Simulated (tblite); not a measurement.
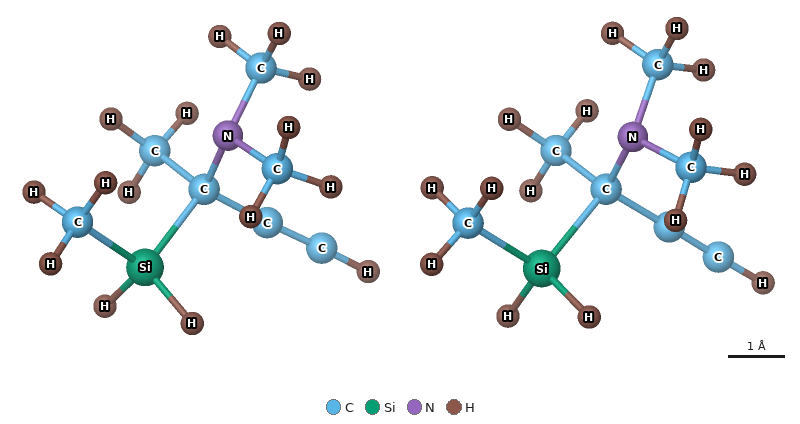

Two geometries of C7H15NSi, drawn at one scale. One is the start of a relaxation, the other its converged end. A ball-and-stick model, seen from a free direction.

These are results of GFN2-xTB geometry optimisation, gas phase in tblite, not measurements. 

Q: Which one is relaxed?

A: The left one is the relaxed one. An H atom moves most after the best rigid fit: 0.45 Å. By element the largest moves are H 0.45 Å, C 0.25 Å, N 0.12 Å, Si 0.11 Å. Some distances before and after: C–Si 2.033 → 1.939 Å, C–C 1.500 → 1.453 Å, C–Si 1.850 → 1.895 Å, C–N 1.507 → 1.475 Å. Bond angles that change, for instance: H–C–H 104.6° → 107.7°, N–C–H 112.9° → 110.1°, H–C–H 105.7° → 108.2°. After 108 geometry steps the energy has fallen by 26.7 kJ/mol. Cost: 1.8 s on 1 thread of Arm Neoverse N1, with other jobs on the host.
